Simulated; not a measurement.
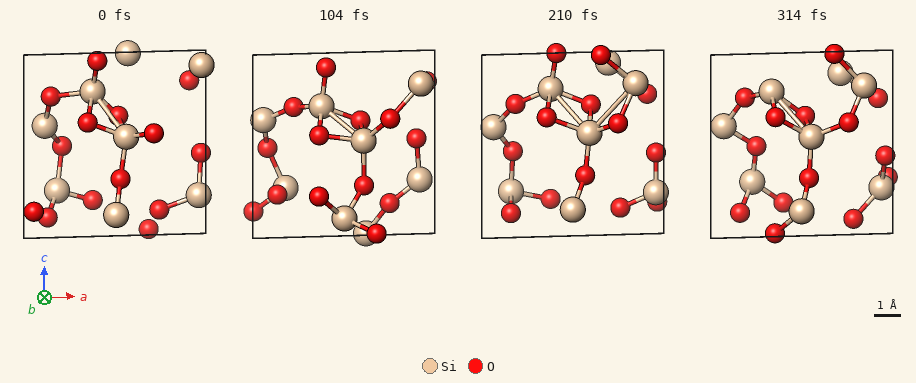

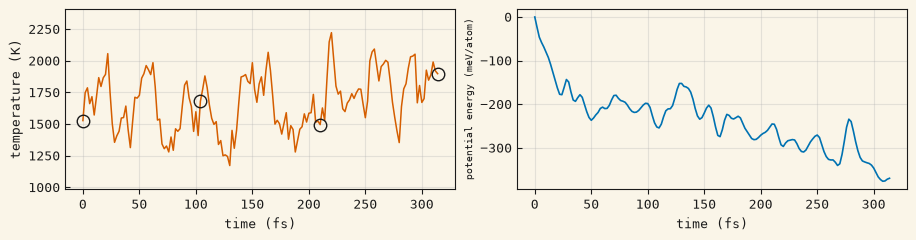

Molecular dynamics of an amorphous cell of composition Si4O7 (22 atoms in the cell), 314 fs long. It starts from the last geometry of an earlier run, with fresh velocities. Frames and the history of the run. A ball-and-stick model of the simulation cell, seen along the b axis. Atoms that leave the cell re-enter on the other side. Bonds to atoms that aren't drawn are left out.

Method: DFT PBE, scalar-relativistic, plane waves, PAW. Set-up: plane-wave cutoff 420 eV; k-point mesh 1 × 1 × 1; Fermi-Dirac smearing 0.138 eV; volume 1.05 times that of the reference cell; set temperature 1600 K; time step 2 fs.

Input
```yaml
crystal:
  lattice:
    - [7.084207, 0.066361, 0.097276]
    - [0.066361, 6.97409, -0.035855]
    - [0.097276, -0.035855, 7.132386]
  atoms:
    - { symbol: Si, position: [0.5044477768, 0.1319570901, 0.1100104451] }
    - { symbol: Si, position: [0.5590648341, 0.2088107868, 0.5348077685] }
    - { symbol: Si, position: [0.5685073152, 0.7377543872, 0.990557039] }
    - { symbol: Si, position: [0.3745251213, 0.3866239754, 0.7871704416] }
    - { symbol: Si, position: [0.1116857619, 0.6789204285, 0.60718393] }
    - { symbol: Si, position: [0.179320452, 0.8785409625, 0.2522426751] }
    - { symbol: Si, position: [0.9733723251, 0.029135555, 0.9149478185] }
    - { symbol: Si, position: [0.9577739315, 0.5907301379, 0.2061835306] }
    - { symbol: O, position: [0.2068196392, 0.8661946501, 0.4943586291] }
    - { symbol: O, position: [0.3478216164, 0.1807626396, 0.6180588045] }
    - { symbol: O, position: [0.7412112917, 0.6356418161, 0.1328581584] }
    - { symbol: O, position: [0.5280684367, 0.236353255, 0.3054706715] }
    - { symbol: O, position: [0.1280497846, 0.7172557783, 0.1068151127] }
    - { symbol: O, position: [0.145010294, 0.50414543, 0.7658434109] }
    - { symbol: O, position: [0.9055196484, 0.8100876201, 0.8336127334] }
    - { symbol: O, position: [0.6827824131, 0.983750205, 0.0283986166] }
    - { symbol: O, position: [0.4005709581, 0.2431304177, 0.9532975161] }
    - { symbol: O, position: [0.0525530781, 0.0688639877, 0.1397586637] }
    - { symbol: O, position: [0.5158292398, 0.4606489539, 0.6506745035] }
    - { symbol: O, position: [0.3756233293, 0.9392881404, 0.1946444848] }
    - { symbol: O, position: [0.9698019897, 0.5992983944, 0.4361901444] }
    - { symbol: O, position: [0.711430445, 0.0484901252, 0.5496982746] }
  symmetry: { detect: false }
basis:
  ecutwfc: 420
  xc_grid: 1
kpoints:
  mp_grid: { grid: [1, 1, 1], shift: [0.25, 0.25, 0.25] }
hamiltonian:
  xc: pbe
scf:
  occupations: { method: fermi_dirac, width: 0.1379 }
  lower_state_search: "off"
  convergence: { dr2_threshold: 1.0e-05 }
output:
  forces: true
  stress: true
md:
  timestep: 2.0
  n_steps: 157
  ensemble: nvt_langevin
  friction: 0.03
  temperature: 1600.0
  initial_velocities: maxwell_boltzmann
  seed: 87097
```

Run as
```bash
dft run input.yaml --threads 2 --pin off --max-ram 5120MiB --backend cpu --events-out ev --progress --plain --runs-dir out
```

Q: What do the frames and curves show?

A: The mean temperature in the second half is 1734 K (standard deviation 214 K). The potential energy still changes at the end, so equilibrium isn't shown. The potential energy in the second half lies on average 289 meV per atom below the first frame. The mean pressure there is −0.3 GPa. Root-mean-square distances from the starting positions over the second half, with the common drift of all atoms taken out: Si 0.70 Å, O 0.62 Å. Against the typical shortest distance between atoms in the first frame, about 1.6 Å these are large excursions, but over 314 fs one can't yet tell strong vibration from the start of diffusion. 3 of the 22 free atoms end more than three quarters of that spacing from the start. Bond changes: 3 O–Si bonds form between 94 fs and 258 fs; 3 O–Si bonds break between 112 fs and 254 fs.

Limits of the set-up: the periodic images lie only 7.0 Å apart, so the values are limited by the cell's size.

Cost: 3.9 min on 2 threads of Arm Neoverse V2, on a shared host, peak memory 0.44 GiB.
